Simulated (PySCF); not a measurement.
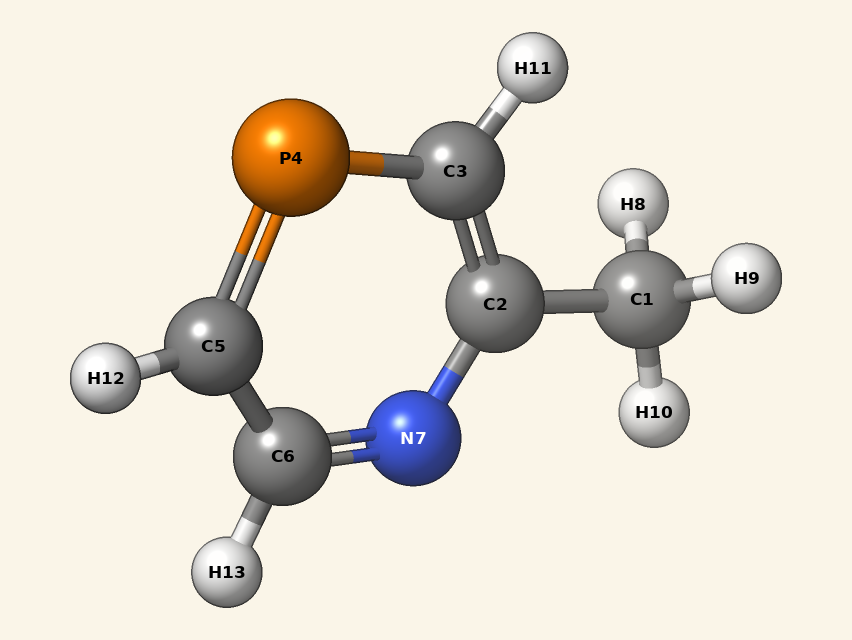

The geometry was computed by an optimisation with GFN2-xTB. No frequency run is at hand to confirm it as a minimum. Method: B3LYP/pcJ-1 indirect spin-spin coupling, non-relativistic, gas phase (PySCF 2.14.0). Isotopes: 13C, 1H, 15N, 31P.

Give the spin–spin coupling constants of these pairs, with the number of bonds between them: C2/N7, C6/N7, C1/N7, P4/C6, P4/H11, P4/H12, N7/H13, C1/P4, P4/N7, P4/H13, N7/H12, N7/H11, N7/H10.

| pair | bonds apart | J (Hz) |
| --- | --- | --- |
| C2, N7 | 1 | −2.6 |
| C6, N7 | 1 | −2.1 |
| C1, N7 | 2 | −12.9 |
| P4, C6 | 2 | −9.2 |
| P4, H11 | 2 | 42.1 |
| P4, H12 | 2 | 42.6 |
| N7, H13 | 2 | −12.5 |
| C1, P4 | 3 | 1.4 |
| P4, N7 | 3 | −9.6 |
| P4, H13 | 3 | 5.1 |
| N7, H12 | 3 | −1.9 |
| N7, H11 | 3 | −1.2 |
| N7, H10 | 3 | −3.4 |

The geometry is semi-empirical. Around P such bond lengths and angles can be off by a tenth of an ångström or more and by several degrees, and values that hang on the shape move with them.

Timing: the B3LYP/pcJ-1 indirect spin-spin coupling run behind this (13 atoms in its input) needed 71 s on one thread of Arm Neoverse V1, with a peak memory of 1 GiB. The host was shared with other jobs.
